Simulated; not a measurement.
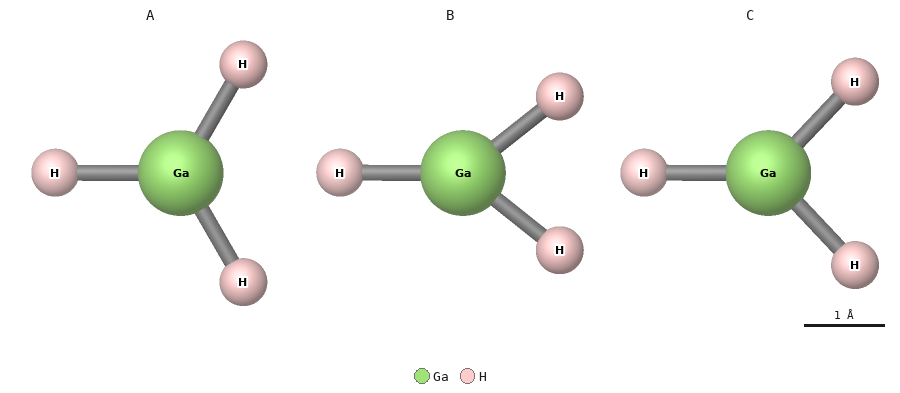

3 geometries from one relaxation of GaH3, in shuffled order. The picture is a ball-and-stick view, seen face on.

The run was meant to prepare an end point of a later path (reaction) calculation, from a guessed geometry; whether the relaxed structure still is that end point isn't judged here.

The calculation used RKS PBE-D4/def2-TZVP. Set-up: no spin polarisation; force threshold 0.03 eV/Å; at most 50 steps.

Question: Put them in the order of the run, from the start to the converged end.

Answer: B, C, A. They are steps 0, 1, 4, at +19.8 kcal/mol, +6.82 kcal/mol relative to the last. The largest moves after the best rigid fit, 0.45 Å, are those of H atoms. Largest moves by element: H 0.45 Å, Ga 0.22 Å. Some distances before and after: Ga–H 1.544 → 1.577 Å. Among the angles between lasting bonds that change: H–Ga–H 76.8° → 120.0°, H–Ga–H 141.6° → 120.0°. The energy falls by 19.8 kcal/mol in 4 geometry steps. Largest force component: 1.7 eV/Å at the start, 0.0042 eV/Å at the end.

Run time: the PBE-D4/def2-TZVP relaxation behind this (4 atoms in its input) took 5 s of wall time on one thread of Intel Xeon Platinum 8259CL (Skylake/Cascade Lake), with a peak memory of 0.12 GiB. The host was shared, and the program was a development build.
